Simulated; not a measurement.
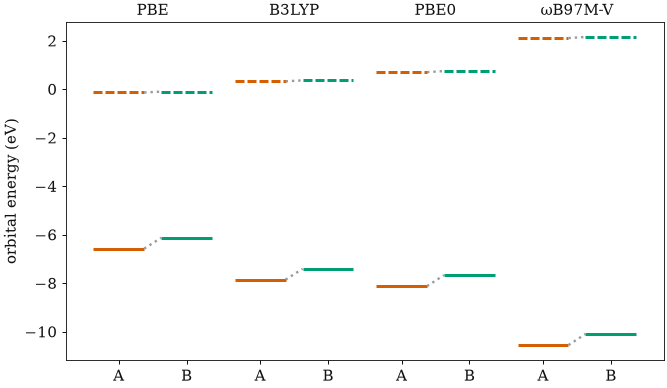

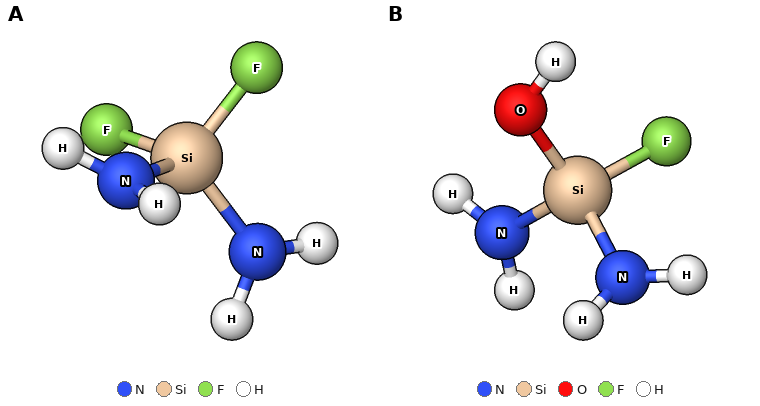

One change: A, SiN₂H₄F₂ (SMILES N[Si](N)(F)F), becomes B, SiN₂H₅OF (SMILES N[Si](N)(O)F). F on Si is replaced by OH. HOMO (solid) and LUMO (dashed) computed in def2-TZVPP at PBE0-D4/def2-TZVP geometries, both minima by their frequencies, gas phase. Empty levels above zero depend strongly on the basis.

Question: What does the change do to HOMO and LUMO?

Answer: PBE: the HOMO rises by 0.45 eV, the LUMO rises by 0.03 eV, and the separation goes from 6.44 to 6.03 eV. B3LYP: the HOMO rises by 0.45 eV, the LUMO rises by 0.04 eV, and the separation goes from 8.18 to 7.77 eV. PBE0: the HOMO rises by 0.45 eV, the LUMO rises by 0.04 eV, and the separation goes from 8.82 to 8.41 eV. ωB97M-V: the HOMO rises by 0.46 eV, the LUMO rises by 0.04 eV, and the separation goes from 12.66 to 12.25 eV.

Question: Do the functionals agree on the effect?

Answer: They agree on the direction for both levels; the HOMO shift lies between 0.45 and 0.46 eV and the LUMO shift between 0.03 and 0.04 eV, while the separations themselves differ by up to 6.2 eV between functionals.
